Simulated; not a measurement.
Geometry relaxation, with input and output: Cs (part 1 of 2)

- system: Cs (Fm-3m, 1 atom in the cell)
- method: DFT, PBE, PAW with the program's earlier generated frozen-core files (soft_1), scalar-relativistic, PAW set soft_1, no spin polarisation

The structure was built on a prototype by a generator; it need not be a known phase. It belongs to a series of runs on one base structure; here: cell and atoms relaxed from a first guess. Figures and captions count atoms from 1; the log counts them from 0 in places.

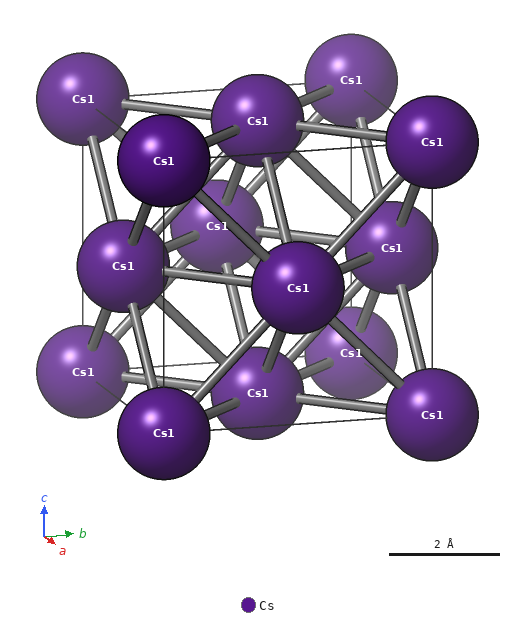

**Figure 1.** The structure as given in the input (ball-and-stick view of the cell 4 times as large as that of the calculation, set on its symmetry axes, seen slightly off an axis; atoms are numbered from 1 in the order of the input). An atom can appear more than once, as a periodic image.

**Input file**
```yaml
crystal:
  lattice:
    - [0.0, 2.5553258337, 2.5553258337]
    - [2.5553258337, 0.0, 2.5553258337]
    - [2.5553258337, 2.5553258337, 0.0]
  atoms:
    - { symbol: Cs, position: [0.0, 0.0, 0.0] }
kpoints:
  mp_grid: { grid: [12, 12, 12] }
scf:
  occupations: { method: fermi_dirac, width: 0.05 }
hamiltonian:
  xc: pbe
  pseudopotentials: { kind: paw, paw: { folder: soft_1 } }
output:
  forces: true
  stress: true
relax:
  f_tol: 0.005
  max_steps: 80
  cell: {}
```

Run on 1 thread of Arm Neoverse V1, 24 GiB of memory available, shared host.

Launch command:
```bash
dft run input.yaml --threads 1 --pin off --max-ram 2048MiB --backend cpu --events-out ev --progress --plain --runs-dir out
```

**Log**
```
Engine: dft, aarch64-unknown-linux-gnu
Pseudopotentials: kind: paw
Pseudopotential: Cs, paw, valence charge 9, recommended cutoff 420 eV (normal), [file]
Functional definition: PBE
  parameter kappa = 0.804
  parameter beta = 0.06672455060314922
  exchange = pbe_x(kappa = kappa, mu = beta*pi^2/3)
  correlation = pbe_c(beta = beta)
Crystal: 1 atoms, lattice volume = 33.371 Å³
Basis set: ecut = 420 eV, 645 PW (Γ), exchange–correlation on 50×50×50 points (8 copies of the dense FFT grid, shifted against one another)
Bands: 9, of which v1, the nominal top of the filled ones, is band 5 counted from 1 (4 counted from 0)
Symmetry: 48 space group operations
Space group: Fm-3m (ITA 225), of the structure as read, at distance tolerance 3.2e-5 Å
k-points: 72 of 1728
Non-local potential: Cs, projectors of the file, l = 0: 3, l = 1: 2, l = 2: 2, l = 3: 2
PAW form: soft (Blöchl's): semilocal exchange-correlation on the pseudo side does not see the compensation charge
PAW one-centre angular grid: Cs, 194 points (default); XC on 64 Gauss nodes
Initial density: superposition of atomic densities (chi_scale 0.1, normalization cell)
Initial wavefunctions: pseudopotential atomic-orbital guess
Functional: x = pbe(κ = 0.804, μ = 0.2195149727645171), c = pbe(β = 0.06672455060314922)
SCF iter   1: F=—  HF=-5669.607071 eV  |F-HF|=—  |Δ(HF+E_count)|=         —  Δρ=2.25e-2  dr2=2.49e-1  ethr=3.10e-3  ⟨swp⟩=7.5  Hψ=5311  notcnv=0
preconditioner: auto → none  [metal: Δε(μ)=0.042 eV  Ē_g=12.966 eV  σ=0.050 eV  W_gap=0.20  n_scr=8 (ndim 8)  ℏωp=17.0 eV  f_vac=0.001  D(μ)=1.16/eV (n_scr^D=14)  sad-step TF]
SCF iter   2: F=—  HF=-5669.535026 eV  |F-HF|=—  |Δ(HF+E_count)|=   7.20e-2  Δρ=1.39e-2  dr2=1.05e-1  ethr=2.77e-3  ⟨swp⟩=2.0  Hψ=1468  notcnv=0  defer=1
SCF iter   3: F=—  HF=-5669.487612 eV  |F-HF|=—  |Δ(HF+E_count)|=   4.74e-2  Δρ=2.31e-3  dr2=1.11e-3  ethr=1.16e-3  ⟨swp⟩=3.0  Hψ=1355  notcnv=0  defer=1
SCF iter   4: F=—  HF=-5669.487596 eV  |F-HF|=—  |Δ(HF+E_count)|=   1.52e-5  Δρ=5.78e-4  dr2=1.77e-4  ethr=1.23e-5  ⟨swp⟩=2.0  Hψ=1276  notcnv=0  defer=1
SCF iter   5: F=—  HF=-5669.487522 eV  |F-HF|=—  |Δ(HF+E_count)|=   7.41e-5  Δρ=1.69e-4  dr2=1.45e-5  ethr=1.97e-6  ⟨swp⟩=2.0  Hψ=967  notcnv=0  defer=1
SCF iter   6: F=—  HF=-5669.487515 eV  |F-HF|=—  |Δ(HF+E_count)|=   6.97e-6  Δρ=1.63e-5  dr2=1.36e-7  ethr=1.61e-7  ⟨swp⟩=2.9  Hψ=1026  notcnv=0  defer=1
SCF iter   7: F=-5669.487515 eV  HF=-5669.487515 eV  |F-HF|=2.00e-10  |Δ(HF+E_count)|=   5.81e-8  Δρ=8.58e-7  dr2=3.25e-10  ethr=1.11e-9  ⟨swp⟩=4.0  Hψ=1923  notcnv=0
SCF 1 converged in 7 iterations: F = -5669.487515 eV  dr2 = 3.25e-10
  greatest PAW one-centre occupation: 0.928 electrons in one spin orbital (limit 2), on the Cs atom at site 0 (counted from 0), in its partial waves of l = 0
relax step   1: F+E_penalty+E_count = -5669.48751525 eV  Δ(F+E_penalty+E_count) = +0.000e0 eV  max|allowed force component| = 0.000e0 eV/Å  Δτ_max = 0.0000 Å  P = +10.970 GPa  Ω = 33.371 Å³  (7 SCF iters, dr2 threshold 1.00e-7 eV, accepted)
Crystal: 1 atoms, lattice volume = 38.493 Å³
Basis set: ecut = 420 eV, 749 PW (Γ), exchange–correlation on 50×50×50 points (8 copies of the dense FFT grid, shifted against one another)
Initial density: handed on by an earlier stage of this run
Initial wavefunctions: those handed on with the density
iter 1 solved again at ethr=1.28e-4 eV; its pass at ethr=3.10e-3 eV (dr2=1.16e-2 eV) is discarded
SCF iter   1: F=—  HF=-5669.786753 eV  |F-HF|=—  |Δ(HF+E_count)|=         —  Δρ=4.38e-3  dr2=1.27e-2  ethr=1.28e-4  ⟨swp⟩=1.0  Hψ=6368  notcnv=0
preconditioner: auto → none  [metal: Δε(μ)=0.027 eV  Ē_g=12.775 eV  σ=0.050 eV  W_gap=0.13  n_scr=8 (ndim 8)  ℏωp=15.8 eV  f_vac=0.003  D(μ)=1.40/eV (n_scr^D=14)]
SCF iter   2: F=—  HF=-5669.781200 eV  |F-HF|=—  |Δ(HF+E_count)|=   5.55e-3  Δρ=9.35e-4  dr2=6.35e-4  ethr=1.28e-4  ⟨swp⟩=3.1  Hψ=1262  notcnv=0
SCF iter   3: F=—  HF=-5669.780841 eV  |F-HF|=—  |Δ(HF+E_count)|=   3.59e-4  Δρ=1.47e-4  dr2=4.51e-6  ethr=7.05e-6  ⟨swp⟩=2.1  Hψ=988  notcnv=0
SCF iter   4: F=—  HF=-5669.780827 eV  |F-HF|=—  |Δ(HF+E_count)|=   1.36e-5  Δρ=8.51e-6  dr2=1.96e-8  ethr=1.11e-9  ⟨swp⟩=5.0  Hψ=2183  notcnv=0
SCF iter   5: F=-5669.780827 eV  HF=-5669.780827 eV  |F-HF|=1.14e-10  |Δ(HF+E_count)|=   6.15e-9  Δρ=1.11e-6  dr2=4.58e-10  ethr=2.18e-10  ⟨swp⟩=2.7  Hψ=2143  notcnv=0
SCF 2 converged in 5 iterations: F = -5669.780827 eV  dr2 = 4.58e-10
  greatest PAW one-centre occupation: 0.931 electrons in one spin orbital (limit 2), on the Cs atom at site 0 (counted from 0), in its partial waves of l = 0
relax step   2: F+E_penalty+E_count = -5669.78082725 eV  Δ(F+E_penalty+E_count) = -2.933e-1 eV  max|allowed force component| = 0.000e0 eV/Å  Δτ_max = 0.0000 Å  P = +8.134 GPa  Ω = 38.493 Å³  energy of the carried Pulay correction = -4.967e-5 eV  (5 SCF iters, dr2 threshold 1.00e-7 eV, accepted)
Crystal: 1 atoms, lattice volume = 44.115 Å³
Basis set: ecut = 420 eV, 869 PW (Γ), exchange–correlation on 50×50×50 points (8 copies of the dense FFT grid, shifted against one another)
iter 1 solved again at ethr=1.02e-4 eV; its pass at ethr=3.10e-3 eV (dr2=9.20e-3 eV) is discarded
SCF iter   1: F=—  HF=-5670.039540 eV  |F-HF|=—  |Δ(HF+E_count)|=         —  Δρ=3.66e-3  dr2=1.02e-2  ethr=1.02e-4  ⟨swp⟩=1.0  Hψ=6422  notcnv=0
preconditioner: auto → none  [metal: Δε(μ)=0.006 eV  Ē_g=12.376 eV  σ=0.050 eV  W_gap=0.03  n_scr=8 (ndim 8)  ℏωp=14.8 eV  f_vac=0.001  D(μ)=1.85/eV (n_scr^D=14)]
SCF iter   2: F=—  HF=-5670.035143 eV  |F-HF|=—  |Δ(HF+E_count)|=   4.40e-3  Δρ=7.84e-4  dr2=4.97e-4  ethr=1.02e-4  ⟨swp⟩=3.1  Hψ=1272  notcnv=0
SCF iter   3: F=—  HF=-5670.034926 eV  |F-HF|=—  |Δ(HF+E_count)|=   2.17e-4  Δρ=1.59e-4  dr2=1.03e-5  ethr=5.52e-6  ⟨swp⟩=2.2  Hψ=984  notcnv=0
SCF iter   4: F=—  HF=-5670.034923 eV  |F-HF|=—  |Δ(HF+E_count)|=   2.45e-6  Δρ=1.14e-5  dr2=8.93e-8  ethr=1.11e-9  ⟨swp⟩=3.6  Hψ=2688  notcnv=0
SCF iter   5: F=-5670.034923 eV  HF=-5670.034923 eV  |F-HF|=2.55e-11  |Δ(HF+E_count)|=   5.07e-8  Δρ=1.47e-6  dr2=1.06e-9  ethr=9.92e-10  ⟨swp⟩=2.7  Hψ=2231  notcnv=0
SCF 3 converged in 5 iterations: F = -5670.034923 eV  dr2 = 1.06e-9
  greatest PAW one-centre occupation: 0.933 electrons in one spin orbital (limit 2), on the Cs atom at site 0 (counted from 0), in its partial waves of l = 0
relax step   3: F+E_penalty+E_count = -5670.03492315 eV  Δ(F+E_penalty+E_count) = -2.541e-1 eV  max|allowed force component| = 0.000e0 eV/Å  Δτ_max = 0.0000 Å  P = +6.668 GPa  Ω = 44.115 Å³  energy of the carried Pulay correction = -9.670e-5 eV  (5 SCF iters, dr2 threshold 1.00e-7 eV, accepted)
Crystal: 1 atoms, lattice volume = 50.423 Å³
Basis set: ecut = 420 eV, 965 PW (Γ), exchange–correlation on 50×50×50 points (8 copies of the dense FFT grid, shifted against one another)
iter 1 solved again at ethr=8.91e-5 eV; its pass at ethr=3.10e-3 eV (dr2=8.02e-3 eV) is discarded
SCF iter   1: F=—  HF=-5670.267373 eV  |F-HF|=—  |Δ(HF+E_count)|=         —  Δρ=2.83e-3  dr2=8.77e-3  ethr=8.91e-5  ⟨swp⟩=1.1  Hψ=6420  notcnv=0
preconditioner: auto → none  [metal: Δε(μ)=0.030 eV  Ē_g=12.166 eV  σ=0.050 eV  W_gap=0.15  n_scr=8 (ndim 8)  ℏωp=13.8 eV  f_vac=0.001  D(μ)=1.83/eV (n_scr^D=14)]
SCF iter   2: F=—  HF=-5670.263903 eV  |F-HF|=—  |Δ(HF+E_count)|=   3.47e-3  Δρ=7.13e-4  dr2=5.88e-4  ethr=8.91e-5  ⟨swp⟩=3.0  Hψ=1198  notcnv=0
SCF iter   3: F=—  HF=-5670.263731 eV  |F-HF|=—  |Δ(HF+E_count)|=   1.72e-4  Δρ=1.91e-4  dr2=2.23e-5  ethr=6.53e-6  ⟨swp⟩=2.0  Hψ=927  notcnv=0
SCF iter   4: F=—  HF=-5670.263726 eV  |F-HF|=—  |Δ(HF+E_count)|=   4.60e-6  Δρ=8.47e-6  dr2=3.17e-8  ethr=1.11e-9  ⟨swp⟩=4.1  Hψ=2780  notcnv=0
SCF iter   5: F=-5670.263726 eV  HF=-5670.263726 eV  |F-HF|=5.82e-10  |Δ(HF+E_count)|=   2.15e-8  Δρ=1.10e-6  dr2=8.27e-10  ethr=3.52e-10  ⟨swp⟩=2.9  Hψ=2191  notcnv=0
SCF 4 converged in 5 iterations: F = -5670.263726 eV  dr2 = 8.27e-10
relax step   4: F+E_penalty+E_count = -5670.26372648 eV  Δ(F+E_penalty+E_count) = -2.288e-1 eV  max|allowed force component| = 0.000e0 eV/Å  Δτ_max = 0.0000 Å  P = +4.946 GPa  Ω = 50.423 Å³  energy of the carried Pulay correction = -1.421e-4 eV  (5 SCF iters, dr2 threshold 1.00e-7 eV, accepted)
Crystal: 1 atoms, lattice volume = 57.126 Å³
Basis set: ecut = 420 eV, 1139 PW (Γ), exchange–correlation on 50×50×50 points (8 copies of the dense FFT grid, shifted against one another)
iter 1 solved again at ethr=7.01e-5 eV; its pass at ethr=3.10e-3 eV (dr2=6.31e-3 eV) is discarded
SCF iter   1: F=—  HF=-5670.445191 eV  |F-HF|=—  |Δ(HF+E_count)|=         —  Δρ=2.28e-3  dr2=6.98e-3  ethr=7.01e-5  ⟨swp⟩=1.4  Hψ=6260  notcnv=0
preconditioner: auto → none  [metal: Δε(μ)=0.059 eV  Ē_g=11.937 eV  σ=0.050 eV  W_gap=0.29  n_scr=8 (ndim 8)  ℏωp=13.0 eV  f_vac=0.001  D(μ)=1.52/eV (n_scr^D=14)]
SCF iter   2: F=—  HF=-5670.442941 eV  |F-HF|=—  |Δ(HF+E_count)|=   2.25e-3  Δρ=7.33e-4  dr2=6.84e-4  ethr=7.01e-5  ⟨swp⟩=2.7  Hψ=1015  notcnv=0
SCF iter   3: F=—  HF=-5670.442891 eV  |F-HF|=—  |Δ(HF+E_count)|=   5.03e-5  Δρ=1.99e-4  dr2=3.62e-5  ethr=7.60e-6  ⟨swp⟩=1.9  Hψ=852  notcnv=0
SCF iter   4: F=—  HF=-5670.442899 eV  |F-HF|=—  |Δ(HF+E_count)|=   8.47e-6  Δρ=1.20e-5  dr2=9.95e-8  ethr=1.11e-9  ⟨swp⟩=4.4  Hψ=2733  notcnv=0
SCF iter   5: F=-5670.442899 eV  HF=-5670.442899 eV  |F-HF|=2.66e-10  |Δ(HF+E_count)|=   6.43e-8  Δρ=1.49e-6  dr2=1.11e-9  ethr=1.11e-9  ⟨swp⟩=2.8  Hψ=2285  notcnv=0
SCF 5 converged in 5 iterations: F = -5670.442899 eV  dr2 = 1.11e-9
relax step   5: F+E_penalty+E_count = -5670.44289918 eV  Δ(F+E_penalty+E_count) = -1.792e-1 eV  max|allowed force component| = 0.000e0 eV/Å  Δτ_max = 0.0000 Å  P = +3.645 GPa  Ω = 57.126 Å³  energy of the carried Pulay correction = -1.837e-4 eV  (5 SCF iters, dr2 threshold 1.00e-7 eV, accepted)
Crystal: 1 atoms, lattice volume = 64.399 Å³
Basis set: ecut = 420 eV, 1243 PW (Γ), exchange–correlation on 50×50×50 points (8 copies of the dense FFT grid, shifted against one another)
iter 1 solved again at ethr=4.26e-5 eV; its pass at ethr=3.10e-3 eV (dr2=3.84e-3 eV) is discarded
SCF iter   1: F=—  HF=-5670.578731 eV  |F-HF|=—  |Δ(HF+E_count)|=         —  Δρ=1.66e-3  dr2=4.45e-3  ethr=4.26e-5  ⟨swp⟩=1.9  Hψ=6302  notcnv=0
preconditioner: auto → none  [metal: Δε(μ)=0.039 eV  Ē_g=11.821 eV  σ=0.050 eV  W_gap=0.19  n_scr=8 (ndim 8)  ℏωp=12.2 eV  f_vac=0.001  D(μ)=1.38/eV (n_scr^D=8)]
SCF iter   2: F=—  HF=-5670.577376 eV  |F-HF|=—  |Δ(HF+E_count)|=   1.36e-3  Δρ=6.31e-4  dr2=4.71e-4  ethr=4.26e-5  ⟨swp⟩=2.0  Hψ=970  notcnv=0
SCF iter   3: F=—  HF=-5670.577357 eV  |F-HF|=—  |Δ(HF+E_count)|=   1.82e-5  Δρ=1.73e-4  dr2=2.61e-5  ethr=5.24e-6  ⟨swp⟩=1.6  Hψ=793  notcnv=0
SCF iter   4: F=—  HF=-5670.577369 eV  |F-HF|=—  |Δ(HF+E_count)|=   1.16e-5  Δρ=1.08e-5  dr2=9.24e-8  ethr=1.11e-9  ⟨swp⟩=4.4  Hψ=2701  notcnv=0
SCF iter   5: F=-5670.577369 eV  HF=-5670.577369 eV  |F-HF|=3.82e-11  |Δ(HF+E_count)|=   5.54e-8  Δρ=1.66e-6  dr2=8.62e-10  ethr=1.03e-9  ⟨swp⟩=2.8  Hψ=2175  notcnv=0
SCF 6 converged in 5 iterations: F = -5670.577369 eV  dr2 = 8.62e-10
  greatest PAW one-centre occupation: 0.932 electrons in one spin orbital (limit 2), on the Cs atom at site 0 (counted from 0), in its partial waves of l = 0
relax step   6: F+E_penalty+E_count = -5670.57736911 eV  Δ(F+E_penalty+E_count) = -1.345e-1 eV  max|allowed force component| = 0.000e0 eV/Å  Δτ_max = 0.0000 Å  P = +2.331 GPa  Ω = 64.399 Å³  energy of the carried Pulay correction = -2.226e-4 eV  (5 SCF iters, dr2 threshold 1.00e-7 eV, accepted)
Crystal: 1 atoms, lattice volume = 72.264 Å³
Basis set: ecut = 420 eV, 1411 PW (Γ), exchange–correlation on 50×50×50 points (8 copies of the dense FFT grid, shifted against one another)
iter 1 solved again at ethr=3.00e-5 eV; its pass at ethr=3.10e-3 eV (dr2=2.70e-3 eV) is discarded
SCF iter   1: F=—  HF=-5670.665139 eV  |F-HF|=—  |Δ(HF+E_count)|=         —  Δρ=1.35e-3  dr2=3.19e-3  ethr=3.00e-5  ⟨swp⟩=2.1  Hψ=6294  notcnv=0
preconditioner: auto → Kerker (q_TF=auto, 1.928 Å⁻¹)  [metal: Δε(μ)=0.046 eV  Ē_g=11.644 eV  σ=0.050 eV  W_gap=0.22  n_scr=14 (ndim 8)  ℏωp=11.6 eV  f_vac=0.001  D(μ)=1.58/eV (n_scr^D=14)]
SCF iter   2: F=—  HF=-5670.664675 eV  |F-HF|=—  |Δ(HF+E_count)|=   4.63e-4  Δρ=9.05e-4  dr2=1.59e-3  ethr=3.00e-5  ⟨swp⟩=1.0  Hψ=648  notcnv=0
SCF iter   3: F=—  HF=-5670.664333 eV  |F-HF|=—  |Δ(HF+E_count)|=   3.43e-4  Δρ=2.52e-4  dr2=9.99e-5  ethr=1.76e-5  ⟨swp⟩=2.1  Hψ=967  notcnv=0
SCF iter   4: F=—  HF=-5670.664354 eV  |F-HF|=—  |Δ(HF+E_count)|=   2.09e-5  Δρ=5.97e-5  dr2=4.98e-6  ethr=1.11e-6  ⟨swp⟩=1.9  Hψ=894  notcnv=0
SCF iter   5: F=—  HF=-5670.664356 eV  |F-HF|=—  |Δ(HF+E_count)|=   2.45e-6  Δρ=1.74e-5  dr2=3.52e-7  ethr=5.53e-8  ⟨swp⟩=1.8  Hψ=711  notcnv=0
SCF iter   6: F=-5670.664356 eV  HF=-5670.664356 eV  |F-HF|=2.71e-8  |Δ(HF+E_count)|=   3.68e-7  Δρ=4.08e-6  dr2=1.59e-8  ethr=1.11e-9  ⟨swp⟩=4.2  Hψ=1975  notcnv=0
SCF 7 converged in 6 iterations: F = -5670.664356 eV  dr2 = 1.59e-8
  greatest PAW one-centre occupation: 0.930 electrons in one spin orbital (limit 2), on the Cs atom at site 0 (counted from 0), in its partial waves of l = 0
relax step   7: F+E_penalty+E_count = -5670.66435641 eV  Δ(F+E_penalty+E_count) = -8.699e-2 eV  max|allowed force component| = 0.000e0 eV/Å  Δτ_max = 0.0000 Å  P = +1.274 GPa  Ω = 72.264 Å³  energy of the carried Pulay correction = -2.590e-4 eV  (6 SCF iters, dr2 threshold 1.00e-7 eV, accepted)
Crystal: 1 atoms, lattice volume = 80.744 Å³
Basis set: ecut = 420 eV, 1591 PW (Γ), exchange–correlation on 50×50×50 points (8 copies of the dense FFT grid, shifted against one another)
iter 1 solved again at ethr=1.77e-5 eV; its pass at ethr=3.10e-3 eV (dr2=1.59e-3 eV) is discarded
SCF iter   1: F=—  HF=-5670.709015 eV  |F-HF|=—  |Δ(HF+E_count)|=         —  Δρ=1.08e-3  dr2=1.90e-3  ethr=1.77e-5  ⟨swp⟩=2.1  Hψ=6207  notcnv=0
preconditioner: auto → Kerker (q_TF=auto, 1.893 Å⁻¹)  [metal: Δε(μ)=0.016 eV  Ē_g=11.509 eV  σ=0.050 eV  W_gap=0.08  n_scr=14 (ndim 8)  ℏωp=10.9 eV  f_vac=0.001  D(μ)=1.77/eV (n_scr^D=14)]
SCF iter   2: F=—  HF=-5670.708791 eV  |F-HF|=—  |Δ(HF+E_count)|=   2.24e-4  Δρ=7.03e-4  dr2=9.52e-4  ethr=1.77e-5  ⟨swp⟩=1.0  Hψ=648  notcnv=0
SCF iter   3: F=—  HF=-5670.708599 eV  |F-HF|=—  |Δ(HF+E_count)|=   1.92e-4  Δρ=1.89e-4  dr2=6.26e-5  ethr=1.06e-5  ⟨swp⟩=2.2  Hψ=962  notcnv=0
SCF iter   4: F=—  HF=-5670.708607 eV  |F-HF|=—  |Δ(HF+E_count)|=   7.89e-6  Δρ=5.17e-5  dr2=4.29e-6  ethr=6.95e-7  ⟨swp⟩=2.1  Hψ=870  notcnv=0
SCF iter   5: F=—  HF=-5670.708609 eV  |F-HF|=—  |Δ(HF+E_count)|=   1.97e-6  Δρ=1.49e-5  dr2=2.78e-7  ethr=4.76e-8  ⟨swp⟩=2.1  Hψ=833  notcnv=0
SCF iter   6: F=-5670.708609 eV  HF=-5670.708609 eV  |F-HF|=2.23e-8  |Δ(HF+E_count)|=   3.20e-7  Δρ=3.40e-6  dr2=1.53e-8  ethr=1.11e-9  ⟨swp⟩=4.0  Hψ=1954  notcnv=0
SCF 8 converged in 6 iterations: F = -5670.708609 eV  dr2 = 1.53e-8
  greatest PAW one-centre occupation: 0.929 electrons in one spin orbital (limit 2), on the Cs atom at site 0 (counted from 0), in its partial waves of l = 0
relax step   8: F+E_penalty+E_count = -5670.70860931 eV  Δ(F+E_penalty+E_count) = -4.425e-2 eV  max|allowed force component| = 0.000e0 eV/Å  Δτ_max = 0.0000 Å  P = +0.437 GPa  Ω = 80.744 Å³  energy of the carried Pulay correction = -2.930e-4 eV  (6 SCF iters, dr2 threshold 1.00e-7 eV, accepted)
Crystal: 1 atoms, lattice volume = 85.998 Å³
Basis set: ecut = 420 eV, 1687 PW (Γ), exchange–correlation on 50×50×50 points (8 copies of the dense FFT grid, shifted against one another)
iter 1 solved again at ethr=3.17e-6 eV; its pass at ethr=3.10e-3 eV (dr2=2.85e-4 eV) is discarded
SCF iter   1: F=—  HF=-5670.715765 eV  |F-HF|=—  |Δ(HF+E_count)|=         —  Δρ=5.44e-4  dr2=3.71e-4  ethr=3.17e-6  ⟨swp⟩=2.4  Hψ=6130  notcnv=0
preconditioner: auto → Kerker (q_TF=auto, 1.873 Å⁻¹)  [metal: Δε(μ)=0.026 eV  Ē_g=2.909 eV  σ=0.050 eV  W_gap=0.13  n_scr=14 (ndim 8)  ℏωp=4.0 eV  f_vac=0.001  D(μ)=1.65/eV (n_scr^D=14)]
SCF iter   2: F=—  HF=-5670.715739 eV  |F-HF|=—  |Δ(HF+E_count)|=   2.57e-5  Δρ=3.41e-4  dr2=1.88e-4  ethr=3.17e-6  ⟨swp⟩=1.0  Hψ=648  notcnv=0
SCF iter   3: F=—  HF=-5670.715704 eV  |F-HF|=—  |Δ(HF+E_count)|=   3.50e-5  Δρ=8.68e-5  dr2=1.20e-5  ethr=2.08e-6  ⟨swp⟩=2.2  Hψ=970  notcnv=0
SCF iter   4: F=—  HF=-5670.715719 eV  |F-HF|=—  |Δ(HF+E_count)|=   1.43e-5  Δρ=2.03e-5  dr2=7.61e-7  ethr=1.33e-7  ⟨swp⟩=1.8  Hψ=759  notcnv=0
SCF iter   5: F=-5670.715719 eV  HF=-5670.715719 eV  |F-HF|=4.01e-8  |Δ(HF+E_count)|=   5.18e-7  Δρ=5.93e-6  dr2=7.46e-8  ethr=1.11e-9  ⟨swp⟩=4.0  Hψ=1937  notcnv=0
SCF 9 converged in 5 iterations: F = -5670.715719 eV  dr2 = 7.46e-8
relax step   9: F+E_penalty+E_count = -5670.71571921 eV  Δ(F+E_penalty+E_count) = -7.110e-3 eV  max|allowed force component| = 0.000e0 eV/Å  Δτ_max = 0.0000 Å  P = +0.007 GPa  Ω = 85.998 Å³  energy of the carried Pulay correction = -3.118e-4 eV  (5 SCF iters, dr2 threshold 1.00e-7 eV, accepted)
Basis set: ecut = 420 eV, 1687 PW (Γ), exchange–correlation on 72×72×72 points (8 copies of the dense FFT grid, shifted against one another)
Initial wavefunctions: pseudopotential atomic-orbital guess (no wavefunctions were taken with the density)
iter 1 solved again at ethr=1.58e-5 eV; its pass at ethr=3.10e-3 eV (dr2=1.42e-3 eV) is discarded
```

Run time: the run behind this needed 32 s on one thread of Arm Neoverse V1. The machine was shared, so the time is rough. The program was a development build.
